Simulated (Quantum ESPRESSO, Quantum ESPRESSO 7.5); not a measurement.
# Ballistic transmission: Pb chain with one O atom in line

Wanted: the transmission near the Fermi level and the conductance of this junction: Pb chain with one O atom in line.

Method: plane-wave DFT, PBE, GBRV ultrasoft pseudopotentials, in Quantum ESPRESSO 7.5.

**1. Starting point**

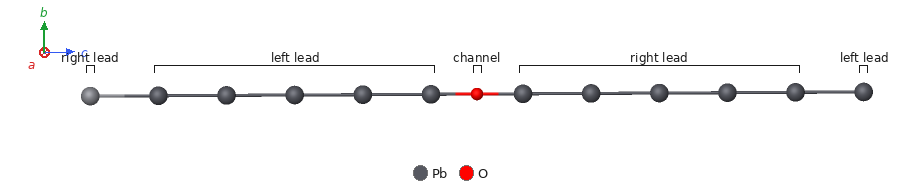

The starting structure, seen from the side, with the c axis across the page (lead dark grey, oxygen red). Some periodic images of atoms are drawn too.

The cell holds 11 atoms: 10 Pb and 1 O. Its edges and angles: a = 7.500 Å, b = 7.500 Å, c = 30.020 Å, α = 90.0°, β = 90.0°, γ = 90.0°. Regions: left lead, 5 atoms (5 Pb); channel, 1 atom (1 O); right lead, 5 atoms (5 Pb). Vacuum lies along a and b. The structure is stacked along c, and the current runs across the ab planes.

**2. SCF with pw.x**

One periodic cell holds a stretch of lead, the junction and more lead; the atoms stay as built.

The input, scf.in:

```
&control
  prefix = 'scf'
  outdir = './out'
  pseudo_dir = './pseudo'
  calculation = 'scf'
  tprnfor = .true.
/
&system
  ibrav = 0
  nat = 11
  ntyp = 2
  ecutwfc = 34
  ecutrho = 170
  occupations = 'smearing'
  smearing = 'mv'
  degauss = 0.01
/
&electrons
  conv_thr = 1e-07
  mixing_beta = 0.25
  electron_maxstep = 120
  mixing_mode = 'local-TF'
/
ATOMIC_SPECIES
  Pb  207.2000  pb_pbe_v1.uspp.F.UPF
  O   15.9990  o_pbe_v1.2.uspp.F.UPF
CELL_PARAMETERS angstrom
  7.50000000000000 0.00000000000000 0.00000000000000
  0.00000000000000 7.50000000000000 0.00000000000000
  0.00000000000000 0.00000000000000 30.02020000000000
ATOMIC_POSITIONS crystal
  Pb  0.500000000000 0.500000000000 0.000000000000
  Pb  0.500000000000 0.500000000000 0.096601621575
  Pb  0.500000000000 0.500000000000 0.193203243150
  Pb  0.500000000000 0.500000000000 0.289804864724
  Pb  0.500000000000 0.500000000000 0.386406486299
  O   0.500000000000 0.500000000000 0.451699189213
  Pb  0.500000000000 0.500000000000 0.516991892126
  Pb  0.500000000000 0.500000000000 0.613593513701
  Pb  0.500000000000 0.500000000000 0.710195135276
  Pb  0.500000000000 0.500000000000 0.806796756850
  Pb  0.500000000000 0.500000000000 0.903398378425
K_POINTS automatic
  1 1 3 0 0 0
```

The run is started by

```console
OMP_NUM_THREADS=1 mpirun -n 2 pw.x -nk 1 -in scf.in > scf.out
```

Output:

```text
Program PWSCF v.7.5 starts
[citation notice left out]

     Parallel version (MPI & OpenMP), running on       2 processor cores
     Number of MPI processes:                 2
     Threads/MPI process:                     1

     MPI processes distributed on     1 nodes
[...]
Current dimensions of program PWSCF are:
     Max number of different atomic species (ntypx) = 10
     Max number of k-points (npk) =  40000
     Max angular momentum in pseudopotentials (lmaxx) =  4
     Message from routine setup:
     using ibrav=0 with symmetry is DISCOURAGED, use correct ibrav instead

     R & G space division:  proc/nbgrp/npool/nimage =       2
     Subspace diagonalization in iterative solution of the eigenvalue problem:
     a serial algorithm will be used

     Parallelization info
     --------------------
     sticks:   dense  smooth     PW     G-vecs:    dense   smooth      PW
     Min        1354    1088    276               213244   152638   19456
     Max        1355    1089    277               213267   152645   19465
     Sum        2709    2177    553               426511   305283   38921

     Using Slab Decomposition

     bravais-lattice index     =            0
     lattice parameter (alat)  =      14.1729  a.u.
     unit-cell volume          =   11395.4823 (a.u.)^3
     number of atoms/cell      =           11
     number of atomic types    =            2
     number of electrons       =       146.00
     number of Kohn-Sham states=           88
     kinetic-energy cutoff     =      34.0000  Ry
     charge density cutoff     =     170.0000  Ry
     scf convergence threshold =      1.0E-07
     mixing beta               =       0.2500
     number of iterations used =            8  local-TF  mixing
     Exchange-correlation= SLA  PW   PBE  PBE
                           (   1   4   3   4   0   0   0)

     celldm(1)=  14.172946  celldm(2)=   0.000000  celldm(3)=   0.000000
     celldm(4)=   0.000000  celldm(5)=   0.000000  celldm(6)=   0.000000

     crystal axes: (cart. coord. in units of alat)
               a(1) = (   1.000000   0.000000   0.000000 )
               a(2) = (   0.000000   1.000000   0.000000 )
               a(3) = (   0.000000   0.000000   4.002693 )

     reciprocal axes: (cart. coord. in units 2 pi/alat)
               b(1) = (  1.000000  0.000000  0.000000 )
               b(2) = (  0.000000  1.000000  0.000000 )
               b(3) = (  0.000000  0.000000  0.249832 )

     PseudoPot. # 1 for Pb read from file:
     ./pseudo/pb_pbe_v1.uspp.F.UPF
     Pseudo is Ultrasoft + core correction, Zval = 14.0
     Generated by new atomic code, or converted to UPF format
     Using radial grid of  899 points,  6 beta functions with:
                l(1) =   0
                l(2) =   0
                l(3) =   1
                l(4) =   1
                l(5) =   2
                l(6) =   2
     Q(r) pseudized with  6 coefficients,  rinner =    1.000   1.000   1.000
                                                       1.000   1.000

     PseudoPot. # 2 for O  read from file:
     ./pseudo/o_pbe_v1.2.uspp.F.UPF
     Pseudo is Ultrasoft + core correction, Zval =  6.0
     Generated by new atomic code, or converted to UPF format
     Using radial grid of  737 points,  5 beta functions with:
                l(1) =   0
                l(2) =   0
                l(3) =   1
                l(4) =   1
                l(5) =   2
     Q(r) pseudized with  8 coefficients,  rinner =    0.900   0.900   0.900
                                                       0.900   0.900

     atomic species   valence    mass     pseudopotential
     Pb               14.00   207.20000     Pb( 1.00)
     O                 6.00    15.99900     O ( 1.00)

      8 Sym. Ops. (no inversion) found

   Cartesian axes

     site n.     atom                  positions (alat units)
         1        Pb     tau(   1) = (   0.5000000   0.5000000   0.0000000  )
         2        Pb     tau(   2) = (   0.5000000   0.5000000   0.3866667  )
         3        Pb     tau(   3) = (   0.5000000   0.5000000   0.7733333  )
         4        Pb     tau(   4) = (   0.5000000   0.5000000   1.1600000  )
         5        Pb     tau(   5) = (   0.5000000   0.5000000   1.5466667  )
         6        O      tau(   6) = (   0.5000000   0.5000000   1.8080133  )
         7        Pb     tau(   7) = (   0.5000000   0.5000000   2.0693600  )
         8        Pb     tau(   8) = (   0.5000000   0.5000000   2.4560267  )
         9        Pb     tau(   9) = (   0.5000000   0.5000000   2.8426933  )
        10        Pb     tau(  10) = (   0.5000000   0.5000000   3.2293600  )
        11        Pb     tau(  11) = (   0.5000000   0.5000000   3.6160267  )

     number of k points=     2  Marzari-Vanderbilt smearing, width (Ry)=  0.0100
                       cart. coord. in units 2pi/alat
        k(    1) = (   0.0000000   0.0000000   0.0000000), wk =   0.6666667
        k(    2) = (   0.0000000   0.0000000   0.0832773), wk =   1.3333333

     Dense  grid:   426511 G-vectors     FFT dimensions: (  60,  60, 240)

     Smooth grid:   305283 G-vectors     FFT dimensions: (  54,  54, 216)

     Estimated max dynamical RAM per process >     957.56 MB

     Estimated total dynamical RAM >       1.87 GB

     Check: negative core charge=   -0.000002

     Initial potential from superposition of free atoms

     starting charge     145.9765, renormalised to     146.0000

     negative rho (up, down):  1.526E-01 0.000E+00
     Starting wfcs are   94 randomized atomic wfcs

     total cpu time spent up to now is        4.0 secs

     per-process dynamical memory:   220.5 Mb

     Self-consistent Calculation

     iteration #  1     ecut=    34.00 Ry     beta= 0.25
     Davidson diagonalization with overlap
     ethr =  1.00E-02,  avg # of iterations =  2.0

     Threshold (ethr) on eigenvalues was too large:
     Diagonalizing with lowered threshold

     Davidson diagonalization with overlap
     ethr =  7.31E-04,  avg # of iterations =  2.5

     negative rho (up, down):  1.526E-01 0.000E+00

     total cpu time spent up to now is       20.9 secs

     total energy              =   -1672.91660715 Ry
     estimated scf accuracy    <       1.08564740 Ry

     iteration #  2     ecut=    34.00 Ry     beta= 0.25
[...]
negative rho (up, down):  1.551E-01 0.000E+00

[...]
total energy              =   -1672.72875556 Ry
     estimated scf accuracy    <       0.56456134 Ry

     iteration #  3     ecut=    34.00 Ry     beta= 0.25
[...]
negative rho (up, down):  1.557E-01 0.000E+00

[...]
total energy              =   -1672.80714824 Ry
     estimated scf accuracy    <       0.07567734 Ry

     iteration #  4     ecut=    34.00 Ry     beta= 0.25
[...]
negative rho (up, down):  1.579E-01 0.000E+00

[...]
total energy              =   -1672.80599691 Ry
     estimated scf accuracy    <       0.06071534 Ry

     iteration #  5     ecut=    34.00 Ry     beta= 0.25
[...]
negative rho (up, down):  1.582E-01 0.000E+00

[...]
total energy              =   -1672.80379746 Ry
     estimated scf accuracy    <       0.01967587 Ry

     iteration #  6     ecut=    34.00 Ry     beta= 0.25
[...]
negative rho (up, down):  1.591E-01 0.000E+00

[...]
total energy              =   -1672.80589731 Ry
     estimated scf accuracy    <       0.00387566 Ry

     iteration #  7     ecut=    34.00 Ry     beta= 0.25
[...]
negative rho (up, down):  1.600E-01 0.000E+00

[...]
total energy              =   -1672.80621233 Ry
     estimated scf accuracy    <       0.00171164 Ry

     iteration #  8     ecut=    34.00 Ry     beta= 0.25
[...]
negative rho (up, down):  1.619E-01 0.000E+00

[...]
total energy              =   -1672.80652825 Ry
     estimated scf accuracy    <       0.00304291 Ry

     iteration #  9     ecut=    34.00 Ry     beta= 0.25
[...]
negative rho (up, down):  1.630E-01 0.000E+00

[...]
total energy              =   -1672.80682389 Ry
     estimated scf accuracy    <       0.00012974 Ry

     iteration # 10     ecut=    34.00 Ry     beta= 0.25
[...]
negative rho (up, down):  1.634E-01 0.000E+00

[...]
total energy              =   -1672.80687946 Ry
     estimated scf accuracy    <       0.00003545 Ry

     iteration # 11     ecut=    34.00 Ry     beta= 0.25
[...]
negative rho (up, down):  1.636E-01 0.000E+00

[...]
total energy              =   -1672.80688570 Ry
     estimated scf accuracy    <       0.00001181 Ry

     iteration # 12     ecut=    34.00 Ry     beta= 0.25
[...]
negative rho (up, down):  1.634E-01 0.000E+00

[...]
total energy              =   -1672.80688616 Ry
     estimated scf accuracy    <       0.00000565 Ry

     iteration # 13     ecut=    34.00 Ry     beta= 0.25
[...]
negative rho (up, down):  1.635E-01 0.000E+00

[...]
total energy              =   -1672.80688754 Ry
     estimated scf accuracy    <       0.00000096 Ry

     iteration # 14     ecut=    34.00 Ry     beta= 0.25
[...]
negative rho (up, down):  1.634E-01 0.000E+00

[...]
total energy              =   -1672.80688826 Ry
     estimated scf accuracy    <       0.00000026 Ry

     iteration # 15     ecut=    34.00 Ry     beta= 0.25
[...]
negative rho (up, down):  1.634E-01 0.000E+00

[...]
End of self-consistent calculation

          k = 0.0000 0.0000 0.0000 ( 38193 PWs)   bands (ev):

   -21.8044 -19.0685 -18.7109 -18.5925 -18.5917 -18.5911 -18.5902 -18.5721
   -18.5721 -18.5643 -18.5209 -18.5209 -18.4696 -18.2716 -18.2716 -18.2111
   -18.2111 -18.2081 -18.1613 -18.1613 -18.0934 -18.0925 -18.0916 -18.0908
   -18.0799 -18.0780 -18.0692 -18.0686 -18.0686 -18.0597 -18.0578 -18.0397
   -18.0378 -18.0333 -18.0314 -17.9752 -17.9752 -17.9229 -17.9229 -17.9122
   -17.9120 -17.9103 -17.9103 -17.8597 -17.8597 -17.8464 -17.8371 -17.8371
   -17.7210 -17.6136 -17.1945 -11.0631 -10.6627 -10.4354 -10.3215  -9.7085
    -9.6332  -8.6074  -8.4937  -7.1920  -7.1531  -5.2916  -5.2916  -4.8937
    -3.1330  -1.8080  -1.8080  -1.7096  -1.7096  -1.6756  -1.3911  -1.3911
    -1.2270  -1.2270  -0.9459  -0.6683  -0.6683  -0.3807  -0.3807   0.2966
     0.2966   0.6825   0.6825   1.1253   1.1302   1.2392   1.2392   1.5476

          k = 0.0000 0.0000 0.0833 ( 38157 PWs)   bands (ev):

   -21.8044 -19.0686 -18.7050 -18.5925 -18.5916 -18.5911 -18.5902 -18.5896
   -18.5721 -18.5721 -18.5209 -18.5209 -18.4322 -18.2715 -18.2715 -18.2515
   -18.2116 -18.2116 -18.1606 -18.1606 -18.0934 -18.0925 -18.0916 -18.0908
   -18.0799 -18.0780 -18.0692 -18.0692 -18.0597 -18.0578 -18.0397 -18.0379
   -18.0333 -18.0314 -18.0205 -17.9743 -17.9743 -17.9237 -17.9237 -17.9122
   -17.9120 -17.9103 -17.9103 -17.8852 -17.8593 -17.8593 -17.8373 -17.8373
   -17.6972 -17.6219 -17.1944 -11.0633 -10.6456 -10.5098 -10.1955  -9.9415
    -9.3470  -8.9680  -8.0971  -7.6164  -6.8595  -5.2916  -5.2916  -4.9581
    -2.9631  -2.0409  -1.8219  -1.8219  -1.6651  -1.6651  -1.4836  -1.4836
    -1.1058  -1.1058  -0.8016  -0.8016  -0.4962  -0.2501  -0.2501   0.1857
     0.1857   0.5426   0.7681   0.7681   1.1952   1.1952   1.2388   1.5599

     the Fermi energy is    -1.1339 ev

!    total energy              =   -1672.80688836 Ry
     estimated scf accuracy    <       0.00000007 Ry
     smearing contrib. (-TS)   =      -0.00224351 Ry
     internal energy E=F+TS    =   -1672.80464485 Ry

     The total energy is F=E-TS. E is the sum of the following terms:
     one-electron contribution =   -1501.78450353 Ry
     hartree contribution      =     796.85009898 Ry
     xc contribution           =    -640.23888636 Ry
     ewald contribution        =    -327.63135393 Ry

     convergence has been achieved in  15 iterations

     negative rho (up, down):  1.634E-01 0.000E+00

     Forces acting on atoms (cartesian axes, Ry/au):

     atom    1 type  1   force =     0.00000000    0.00000000    0.00939328
     atom    2 type  1   force =     0.00000000    0.00000000    0.00234867
     atom    3 type  1   force =     0.00000000    0.00000000   -0.00235699
     atom    4 type  1   force =     0.00000000    0.00000000   -0.02038856
     atom    5 type  1   force =     0.00000000    0.00000000   -0.10695406
     atom    6 type  2   force =     0.00000000    0.00000000   -0.00005457
     atom    7 type  1   force =     0.00000000    0.00000000    0.10684884
     atom    8 type  1   force =     0.00000000    0.00000000    0.02046472
     atom    9 type  1   force =     0.00000000    0.00000000    0.00244733
     atom   10 type  1   force =     0.00000000    0.00000000   -0.00230962
     atom   11 type  1   force =     0.00000000    0.00000000   -0.00943903

     Total force =     0.154564     Total SCF correction =     0.000288

[...]
=------------------------------------------------------------------------------=
   JOB DONE.
=------------------------------------------------------------------------------=
```

Run time: 2.8 min. Hardware: 2 MPI ranks of Arm Neoverse V2, shared host; peak memory 1.9 GiB.

This step gave:

| Quantity | Value |
| --- | --- |
| free energy | -22759.6972 eV |
| Fermi energy | -1.134 eV |

The program's own clock; routines nest. Time by routine:

| routine | wall time (s) | calls |
| --- | --- | --- |
| PWSCF | 166 | 1 |
| electrons | 159.5 | 1 |
| c_bands | 101.2 | 16 |
| cegterg | 99.29 | 32 |
| h_psi | 62.96 | 180 |
| fftw | 52.26 | 16282 |
| vloc_psi | 46.15 | 180 |
| sum_band | 29.31 | 16 |
| newd | 14.6 | 16 |
| mix_rho | 13.18 | 16 |
| calbec | 12.25 | 220 |
| h_psi:calbec | 8.13 | 180 |
| add_vuspsi | 8.12 | 180 |
| ffts | 8.12 | 1754 |

The run needed 15 iterations to bring the estimated error under 1e-07 Ry; the largest force on any atom, held or free, is 2.75 eV/Å.

(Part 1 of 3 ends here.)

[Logs are printed without paths, hosts, clocks, repeated set-up lines and the standing remarks that a program may print on its own settings, such as how far it seeks lower states.]

[Hosts, paths, dates, database ids (printed as entryN), source tags and the programs' standing remarks are cut or masked in the printed files.]

[Maps of the electrostatic potential energy from the unnamed code leave out the sawtooth potential of an applied field or a dipole correction, so their vacuum need not be flat; planar profiles and work functions include it.]
